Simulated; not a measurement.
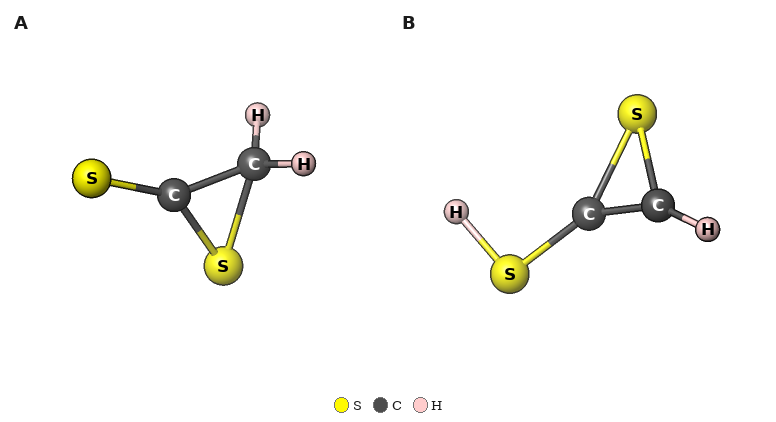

2 stationary structures of one formula. Geometries: PBE-D4/def2-SVP. Electronic energies: PBE-D4/def2-SVP, without zero-point energy. No frequency run is at hand to confirm each as a minimum.

Question: Rank them by energy, lowest first.

Answer: A is lowest (Cs); B lies 155.5 kJ/mol above it (C1).

Of two timed runs behind this (inputs of 6 atoms), the shorter took 14 s of wall time and the longer 22 s, on 2 threads of Intel Xeon Platinum 8259CL. The hosts were shared with other jobs. The program was a development build.
